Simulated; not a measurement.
C2H5FOSe: several calculations on one system

## 1. Relaxation

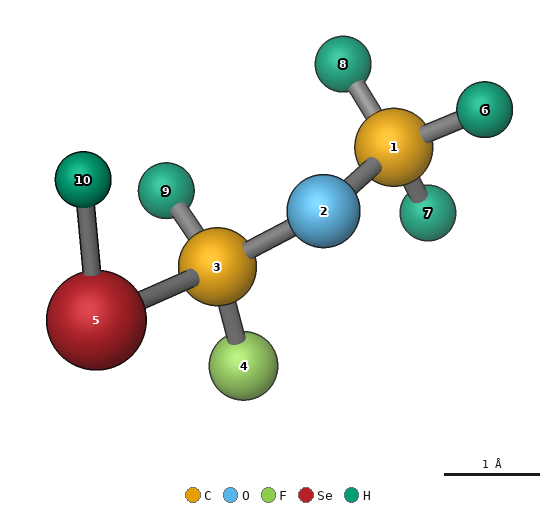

Starting structure of C2H5FOSe. The picture is a ball-and-stick view, seen from a free direction.

The run was meant to prepare an end point of a later path (torsion) calculation, from a guessed geometry; whether the relaxed structure still is that end point isn't judged here.

Theory: RKS PBE/def2-SVP.

Input file:
```yaml
crystal:
  periodic: [false, false, false]
  atoms:
    - { symbol: C, position_ang: [-0.7077, 0.1912, 1.2299] }
    - { symbol: O, position_ang: [-0.4791, 0.5602, -0.1255] }
    - { symbol: C, position_ang: [0.2549, -0.4657, -0.7285] }
    - { symbol: F, position_ang: [-0.4295, -1.5699, -0.9465] }
    - { symbol: Se, position_ang: [0.9703, 0.1548, -2.4408] }
    - { symbol: H, position_ang: [-1.3917, 1.0517, 1.6493] }
    - { symbol: H, position_ang: [-1.2943, -0.7172, 1.2997] }
    - { symbol: H, position_ang: [0.2157, 0.2036, 1.815] }
    - { symbol: H, position_ang: [1.1699, -0.7317, -0.0477] }
    - { symbol: H, position_ang: [1.7746, 1.2718, -1.702] }
basis:
  gaussian: { orbitals: def2-SVP }
hamiltonian:
  xc: pbe
relax:
  f_tol: 0.015
  max_steps: 40
```

Run as
```bash
dft run input.yaml --threads 2 --pin off --max-ram 3072MiB --backend cpu --events-out ev --progress --plain --runs-dir out
```

Question: What does the optimiser find from here?

Answer: After 7 accepted moves (8 points after the start) the energy has fallen by 34.4 kJ/mol. Largest force component: 3 eV/Å at the start, 0.012 eV/Å at the end. The line search rejected the trial step at point 3 of the run, counted from 0. The atom that moves furthest after the best rigid fit is H10 (0.22 Å). By element the largest moves are H 0.22 Å, C 0.11 Å, O 0.09 Å, Se 0.05 Å, F 0.05 Å. Some distances before and after: Se5–H10 1.562 → 1.485 Å, C1–H6 1.177 → 1.106 Å, C3–F4 1.317 → 1.386 Å, C3–H9 1.171 → 1.117 Å. Among the angles between lasting bonds that change: H7–C1–H8 115.6° → 108.8°, C1–O2–C3 107.7° → 113.9°, H6–C1–H7 106.0° → 109.3°. The run took 24 s on 2 threads of Arm Neoverse V1, on a shared host, peak memory 0.15 GiB.

Step by step:

```
step  E − E(0), kJ/mol  largest force component, eV/Å      note
   0              0.00                         3.0031          
   1            -28.93                         1.2011          
   2            -33.33                         0.5649          
   3            -31.80                         0.5105  rejected
   4            -34.09                         0.1668          
   5            -34.21                         0.0659          
   6            -34.29                         0.0734          
   7            -34.33                         0.0392          
   8            -34.35                         0.0123
```

The structure at the end:

```xyz
10

C    -0.7624    0.2320    1.2531
O    -0.4009    0.5131   -0.1003
C     0.3520   -0.4657   -0.6869
F    -0.3961   -1.6005   -0.9587
Se    1.0200    0.1695   -2.4476
H    -1.3055    1.1177    1.6312
H    -1.4223   -0.6591    1.3191
H     0.1397    0.0594    1.8848
H     1.2038   -0.7899   -0.0406
H     1.6547    1.3723   -1.8512
```

The end point in the same view:

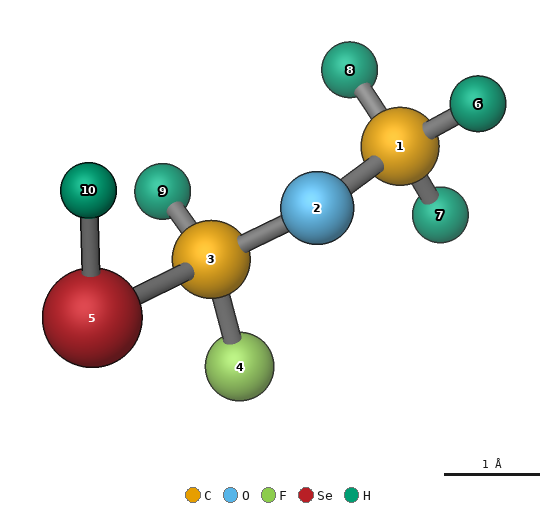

## 2. Relaxation

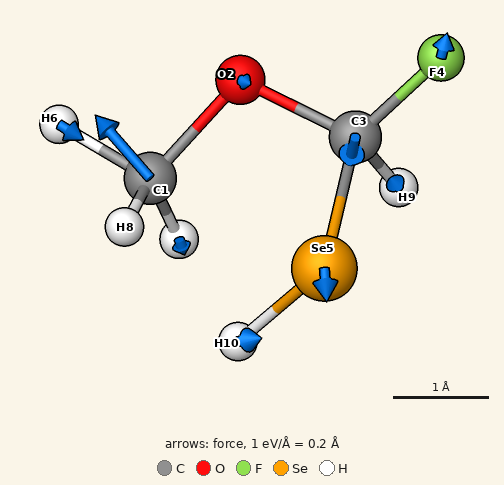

Starting geometry of C2H5FOSe with the computed forces as blue arrows. The picture is a ball-and-stick view, seen at a tilt.

The run was meant to prepare an end point of a later path (torsion) calculation, from a guessed geometry; whether the relaxed structure still is that end point isn't judged here.

Level of theory: RKS PBE/def2-SVP. (no spin polarisation; force threshold 0.015 eV/Å; at most 40 steps)

**Is this structure relaxed? If not, where do the atoms go?**

It isn't relaxed: the largest force vector, on a C atom, is 4.66 eV/Å. The final displacements have little in common with the starting forces (cosine between the two patterns 0.30). The atom that moves furthest after the best rigid fit is an H atom (2.03 Å). Largest moves by element: H 2.03 Å, C 0.45 Å, Se 0.34 Å, F 0.34 Å, O 0.23 Å. Some distances before and after: C–Se 2.827 → 3.397 Å, H–Se 1.562 → 1.486 Å, C–Se 1.957 → 2.029 Å, C–H 1.177 → 1.106 Å. Bond angles that change, for instance: C–O–C 107.7° → 114.9°, H–C–H 115.6° → 108.6°, O–C–F 114.4° → 107.6°. Among other motions, groups turn about C–Se by about 95°, C–O by about 30°. After 20 accepted moves (24 points after the start) the energy has fallen by 22.9 kcal/mol. Largest force component: 3.9 eV/Å at the start, 0.0097 eV/Å at the end. The line search rejected the trial steps at points 6, 9, 15, 21 of the run, counted from 0. The run took 63 s on 2 threads of Arm Neoverse V1, with other jobs on the host, peak memory 0.16 GiB.

## 3. Path

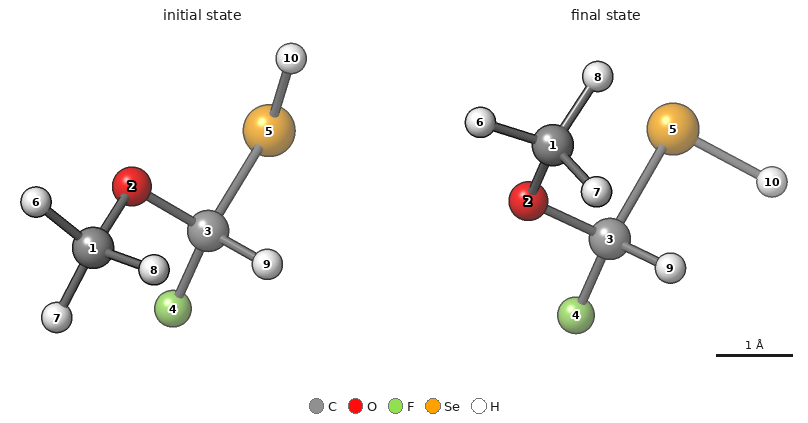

The two relaxed end points of a path for C$_{2}$H$_{5}$FOSe. A ball-and-stick model, seen from a free direction.

Theory: RKS PBE/def2-SVP.

Settings: 7 movable images; climbing image; force threshold 0.05 eV/Å; iteration limit 60.

Start:
```xyz
10

C    -0.7625    0.2327    1.2529
O    -0.4008    0.5131   -0.1006
C     0.3520   -0.4660   -0.6867
F    -0.3963   -1.6008   -0.9580
Se    1.0202    0.1683   -2.4476
H    -1.3054    1.1186    1.6307
H    -1.4224   -0.6583    1.3193
H     0.1396    0.0601    1.8848
H     1.2037   -0.7901   -0.0402
H     1.6550    1.3712   -1.8516
```

End:
```xyz
10

C    -0.7126    0.3287    1.2635
O    -1.0167   -0.1817   -0.0253
C     0.0710   -0.5609   -0.7685
F    -0.3683   -1.4042   -1.7366
Se    0.9440    1.0669   -1.6090
H    -1.6771    0.5518    1.7554
H    -0.1553   -0.4173    1.8769
H    -0.1052    1.2597    1.1997
H     0.8553   -1.0735   -0.1589
H     2.2479    0.3793   -1.7941
```

> What barrier does the band find between them, and by what path?

The energy climbs by 2.04 kcal/mol to image 3 and then falls by 2.12 kcal/mol, so the end point sits at −0.08 kcal/mol. The motion is a rotation about the O2–C3 bond by about 90°, with a turn of about 105° about C3–Se5. No bond forms or breaks between the ends. Among the angles between lasting bonds that change up to the highest image: O2–C3–Se5 109.7° → 112.5°, C1–O2–C3 113.9° → 116.1°. The band converged in 8 iterations. The largest component of the band force went from 28 to 0.037 eV/Å. The climbing image converged on the top of the path. Its vibrational analysis gives one imaginary mode (86i cm⁻¹), as a transition state must have.

Energies of the converged images:

```json
{"image": "0", "path (Å)": "0.00", "E (kcal/mol)": "0.00"}
{"image": "1", "path (Å)": "0.63", "E (kcal/mol)": "0.45"}
{"image": "2", "path (Å)": "1.27", "E (kcal/mol)": "1.48"}
{"image": "3", "path (Å)": "1.90", "E (kcal/mol)": "2.04"}
{"image": "4", "path (Å)": "2.50", "E (kcal/mol)": "1.69"}
{"image": "5", "path (Å)": "3.10", "E (kcal/mol)": "1.10"}
{"image": "6", "path (Å)": "3.70", "E (kcal/mol)": "0.56"}
{"image": "7", "path (Å)": "4.30", "E (kcal/mol)": "0.20"}
{"image": "8", "path (Å)": "4.90", "E (kcal/mol)": "-0.08"}
```

The geometry at the top of the path:

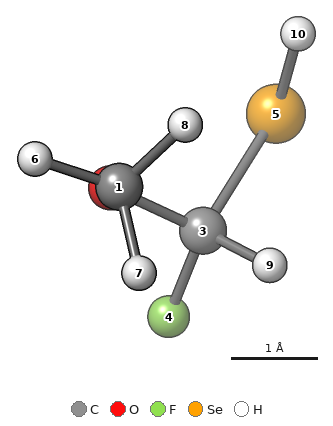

The run took 2.2 min on 2 threads of Arm Neoverse V1, with other jobs on the host, peak memory 0.17 GiB.
